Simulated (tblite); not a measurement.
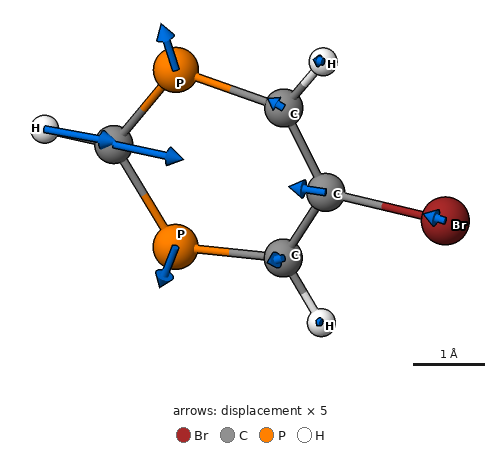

This is a relaxation of C$_{4}$H$_{3}$BrP$_{2}$. The starting structure is drawn; blue arrows show the displacements, magnified 5 times. The two geometries are superimposed by the best rigid fit.

Style: ball-and-stick. Shown at a tilt.

Level of theory: tblite 0.8.0, GFN2-xTB geometry optimisation, gas phase. 

What did the optimiser do to the structure, and how much energy did it gain?

Answer. The energy falls by 0.756 eV in 17 geometry steps. An H atom moves most after the best rigid fit: 0.23 Å. Largest moves by element: H 0.23 Å, C 0.22 Å, P 0.15 Å, Br 0.07 Å. Near-neighbour distances that change, for instance: Br–C 1.899 → 1.942 Å, C–P 1.722 → 1.735 Å, C–H 1.097 → 1.087 Å, C–P 1.735 → 1.728 Å. Bond angles that change, for instance: P–C–P 111.5° → 131.7°, C–P–C 117.0° → 102.9°, P–C–H 124.9° → 114.2°.

Cost: the GFN2-xTB geometry optimisation behind this (10 atoms in its input) needed 0.19 s (wall time) on one thread of Arm Neoverse N1, with a peak memory of 0.18 GiB. The host was shared with other jobs.
